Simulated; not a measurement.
## Field-gradient calculation of B

System: B (1 atom in the cell).
Method: DFT, PBE, all-electron PAW with datasets made for the crystal, scalar-relativistic, no spin polarisation.

It belongs to a series of runs on one base structure; here: z stretched by +1.5 % at fixed volume, crystal datasets.

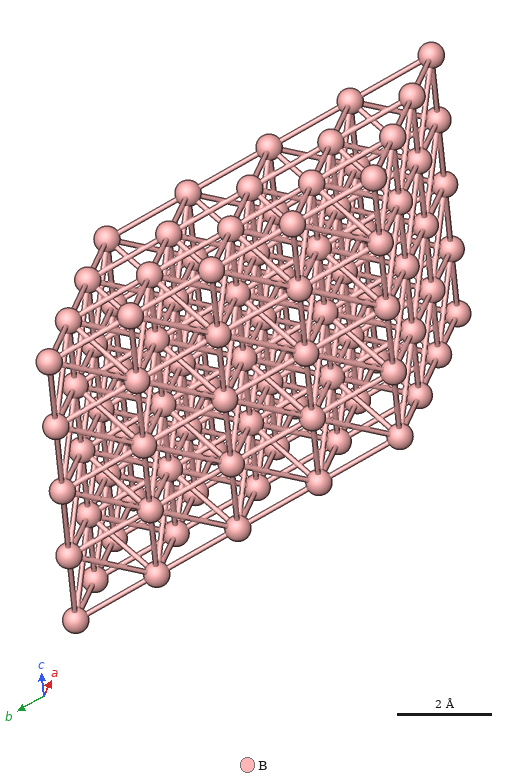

**Figure 1.** The structure as given in the input (ball-and-stick view of the cell of the calculation, repeated 3 × 4 × 4, seen at an oblique angle).

### Input
```yaml
crystal:
  lattice:
    - [-1.1451569643, 1.1451569643, 1.1710193784]
    - [1.1451569643, -1.1451569643, 1.1710193784]
    - [1.1451569643, 1.1451569643, -1.1710193784]
  atoms:
    - { symbol: B, position: [0.0, 0.0, 0.0] }
kpoints:
  mp_grid: { grid: [18, 18, 18] }
scf:
  occupations: { method: fermi_dirac, width: 0.08 }
hamiltonian:
  xc: pbe
  pseudopotentials: { kind: all_electron, datasets: crystal }
output:
  forces: true
  stress: true
  eigenvalues: true
  efg: { contact_densities: true }
```

Run on 1 thread of Arm Neoverse V1, 24 GiB of memory available, shared host.

Launch command:
```bash
dft run input.yaml --threads 1 --pin off --max-ram 2048MiB --backend cpu --events-out ev --progress --plain --runs-dir out
```

### What the program printed
```
hamiltonian.pseudopotentials.datasets: crystal makes datasets for this crystal and solves the spheres of its atoms anew in each pass: cutoff 300.0 eV, the density's 1200.0 eV; recipe 176185f9e21c.33, for an error of 0.50 meV an atom under PBE, 0.5 meV for the cell; an energy difference from a run of another recipe may be off by several times the error for the cell, under r2SCAN by more, where some 0.1 meV an atom stays at smaller errors; B in spheres of 0.995 Å, 3 of its electrons in bands
Engine: dft, aarch64-unknown-linux-gnu
Pseudopotentials: kind: all_electron
Pseudopotential: B, paw, valence charge 3, recommended cutoff 300 eV (normal), crystal/all_electron/pbe/scalar/gaussian/B, Koelling and Harmon's equation, gaussian nucleus
Functional definition: PBE
  parameter kappa = 0.804
  parameter beta = 0.06672455060314922
  exchange = pbe_x(kappa = kappa, mu = beta*pi^2/3)
  correlation = pbe_c(beta = beta)
Crystal: 1 atoms, lattice volume = 6.143 Å³
Basis set: ecut = 300 eV, 79 PW (Γ), exchange–correlation on 24×24×24 points (8 copies of the dense FFT grid, shifted against one another)
Bands: 6, of which v1, the nominal top of the filled ones, is band 2 counted from 1 (1 counted from 0)
Symmetry: 16 space group operations
Space group: I4/mmm (ITA 139), of the structure as read, at distance tolerance 1.8e-5 Å
k-points: 480 of 5832
Non-local potential: B, projectors of the file, l = 0: 1, l = 1: 1
PAW form: soft (Blöchl's): semilocal exchange-correlation on the pseudo side does not see the compensation charge
PAW one-centre angular grid: B, 110 points (default); XC on its mesh's 1975 points in the sphere
Initial density: superposition of atomic densities (neutral atoms: chi_scale 0, normalization atom)
Initial wavefunctions: pseudopotential atomic-orbital guess
Functional: x = pbe(κ = 0.804, μ = 0.2195149727645171), c = pbe(β = 0.06672455060314922)
iter 1 solved again at ethr=2.86e-4 eV; its pass at ethr=1.00e-1 eV (dr2=8.59e-3 eV) is discarded
SCF iter   1: F=—  HF=-674.354289 eV  |F-HF|=—  |Δ(HF+E_count)|=         —  Δρ=2.80e-2  dr2=8.68e-3  ethr=2.86e-4  ⟨swp⟩=3.0  Hψ=18197  notcnv=0
preconditioner: auto → none  [metal: Δε(μ)=0.031 eV  Ē_g=23.959 eV  σ=0.080 eV  W_gap=0.10  n_scr=0 (ndim 8)  ℏωp=26.0 eV  f_vac=0.000  D(μ)=0.25/eV (n_scr^D=0)]
SCF iter   2: F=—  HF=-674.439244 eV  |F-HF|=—  |Δ(HF+E_count)|=   8.50e-2  Δρ=1.57e-2  dr2=2.79e-3  ethr=2.86e-4  ⟨swp⟩=2.2  Hψ=5794  notcnv=0  defer=1
iter 3 solved again at ethr=5.20e-7 eV; its pass at ethr=9.28e-5 eV (dr2=1.56e-5 eV) is discarded
SCF iter   3: F=—  HF=-674.483665 eV  |F-HF|=—  |Δ(HF+E_count)|=   4.44e-2  Δρ=1.07e-3  dr2=1.27e-5  ethr=5.20e-7  ⟨swp⟩=2.0  Hψ=12814  notcnv=0  defer=1
eigensolver tolerance schedule: the retry pair's looser diagonalisation over-reported the residual by 0.23 of it (diagonalisation noise at 0.23 of the residual, at the tolerance the schedule requests for it); recorded, not acted on — ethr = c·dr2/N_el stays at c = 1.0e-1
SCF iter   4: F=—  HF=-674.483936 eV  |F-HF|=—  |Δ(HF+E_count)|=   2.71e-4  Δρ=4.78e-4  dr2=2.67e-6  ethr=4.23e-7  ⟨swp⟩=3.0  Hψ=4261  notcnv=0
SCF iter   5: F=-674.483987 eV  HF=-674.483987 eV  |F-HF|=1.95e-10  |Δ(HF+E_count)|=   5.09e-5  Δρ=1.61e-5  dr2=3.37e-9  ethr=8.91e-8  ⟨swp⟩=3.0  Hψ=4414  notcnv=0
SCF 1 converged in 5 iterations: F = -674.483985 eV  dr2 = 3.37e-9
  Residual-converged pass: ⟨swp⟩=2.5  Hψ=3867  notcnv=0  max |occ|·‖R‖ = 3.7e-6 eV (tolerance 3.7e-6 eV)  dr2=3.29e-9  dr2_onsite=1.26e-8  max |Δocc| = 1.3e-9
  greatest PAW one-centre occupation: 0.347 electrons in one spin orbital (limit 2), on the B atom at site 0 (counted from 0), in its partial waves of l = 0
```

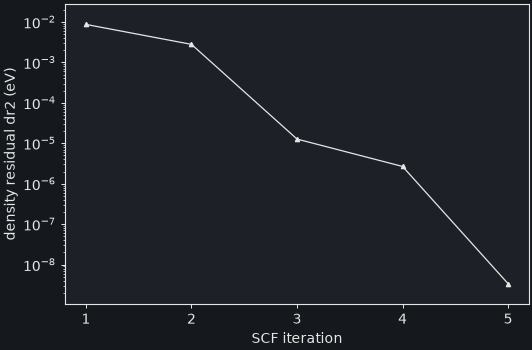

**Figure 2.** Convergence of the self-consistent field: density residual dr2 against the SCF iteration. The residual falls at every step.

```
SCF converged after 5 iterations
Free energy (F): -674.483985 eV
Harris-Foulkes:  -674.483985 eV  (|F-HF|=1.95e-10)
Internal energy: -674.479051 eV  (E = F + TS)
E sigma→0 (E₀):  -674.481518 eV
Entropy (-TS):   -0.004934 eV (-4.934 meV/atom)
Past the cutoff: the bands carry plane waves up to 1.75 times it, of which those up to 1.5 times it add -0.000183 eV an atom, each by itself; the spheres take 0.000083 eV an atom off the energy for waves past 1.75 times it
By the cutoff:   a pressure is off by up to 0.007 GPa (1.2 times the spheres' own share and the shells' term, over an atom's volume, and 0.004 GPa: a bound that held against runs at twice the plane waves)
Past the cutoffs: a stress includes 0.0009 GPa for waves and charges beyond them, in addition to the slope of what the spheres take
In the spheres:  the bands' charges fall short by 4.0e-7 e at most (sound up to 1e-3)
Fermi energy:    14.103245 eV
--- Per-component energies (eV) ---
  E_band       = 19.165256
  E_kinetic    = 43.210480
  E_local      = 15.045690  (includes V_loc(G=0)·N_el)
  E_nonlocal   = 1.476513
  E_hartree    = 0.259864
  E_xc         = -28.774921
  E_vxc        = -37.491546  (∫ρ·V_xc dr)
  E_paw        = -639.374198  (= ΣΔE_a)
  E_vpaw       = -39.470910  (= ΣTr[D̂ρ^β])
  E_ewald      = -102.198071
  E_smearing   = -0.004934  (= −TS)
  E_closure    = 35.875592  (closes the sum)
  Σ components = -674.483985   (vs F -674.483985, Δ=0.00e0)
  The terms above E_closure are by the made datasets' own strengths, without shells solved beside the bands.
--- Forces (eV/Å), atoms counted from 1 ---
  atom   1  B      0.00000000    -0.00000000    -0.00000000
  max |Σ_I F_I| component: 3.08e-33 eV/Å
--- Stress (GPa, compression-positive) ---
       -6.223840       0.000000       0.000000
        0.000000      -6.223840       0.000000
       -0.000000       0.000000      11.777635
  P = ⅓ Tr σ = -0.2233 GPa (-2.233 kbar)
--- PAW observables at the nuclei: V_zz in 10²¹ V/m², potentials from the cell's mean, atoms counted from 1 ---
  atom   1  B  V_zz =    -0.111248   η = 0.0000   by run symmetry: allowed
            electrostatic potential = -327.372528 V   contact ρ = 487.104201 e/Å³
--- Band table (eV; the first three rows and the last of 480) ---
  k-point 0: bands = ["-4.5315", "29.5419", "29.6852", "29.6852"]
  k-point 1: bands = ["-4.3896", "29.1796", "29.2705", "29.5774"]
  k-point 2: bands = ["-3.9642", "27.9858", "28.2457", "29.2669"]
  k-point 479: bands = ["13.9004", "14.8224", "14.8224", "23.7768"]
```

### Summary

| quantity | value |
| --- | --- |
| outcome | converged |
| space group (tolerance 0.01 Å) | I4/mmm (139) |
| electrons in bands (core shells apart) | 3 |
| free energy | −674.4840 eV |
| Fermi energy | 14.103 eV |
| pressure | −0.22 GPa |
| field gradient V_zz (10²¹ V/m²) | B −0.11 |
| largest force (length of the vector) | under 0.001 eV/Å |
| wall time | 6.7 s |
| peak memory | 0.29 GiB |
